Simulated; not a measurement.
# SnPb: crystal structure

SnPb (space group P6₃/mmc, No. 194), a = 4.106 Å and c = 8.024 Å. Cell and atoms were relaxed with LDA.

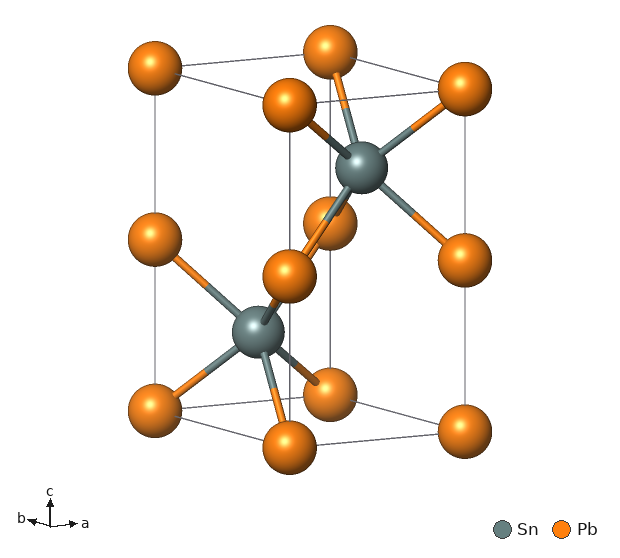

The frame is the conventional cell.

Around each Sn lie six Pb, at the corners of a trigonal prism, 3.11 Å away. Each Pb has six Sn neighbours, 3.11 Å away, at the corners of a distorted octahedron.

With 2 formula units in a cell of 117.2 Å³ the density is 9.24 g/cm³. The structure was constructed for the calculation and doesn't come from an experiment.

Run time: 19 s on 4 threads of Arm Neoverse V1, shared host (cell relaxation, LDA, SnPb, 4 atoms, k-mesh 12×12×6, cutoff 420 eV).
